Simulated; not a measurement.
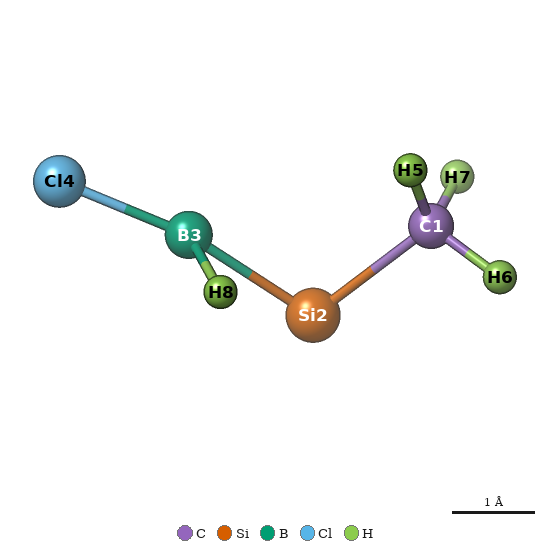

Orthographic view. Atoms fade into the background with distance from the viewer. The computed structure is the end point of a PBE0-D4/def2-TZVP optimisation. No frequency run is at hand to confirm it as a minimum.

Give the geometry as a Z-matrix, atoms in numerical order, with these reference atoms: 2 to 1; 3 to 2, 1; 4 to 3, 2, 1; 5 to 1, 2, 3; 6 to 1, 5, 2; 7 to 1, 5, 6; 8 to 3, 4, 5.

```
C  
Si   1   1.916
B    2   1.869   1   103.3
Cl   3   1.713   2   163.9   1   154.8
H    1   1.089   2   115.2   3    24.2
H    1   1.091   5   109.5   2  -124.8
H    1   1.095   5   107.8   6  -117.0
H    3   1.298   4   117.0   5    84.7
```

The PBE0-D4/def2-TZVP run behind this (8 atoms in its input) needed 16 s of wall time on 2 threads of Intel Xeon 6975P-C. The host was shared, so the time is rough. The program was a development build.
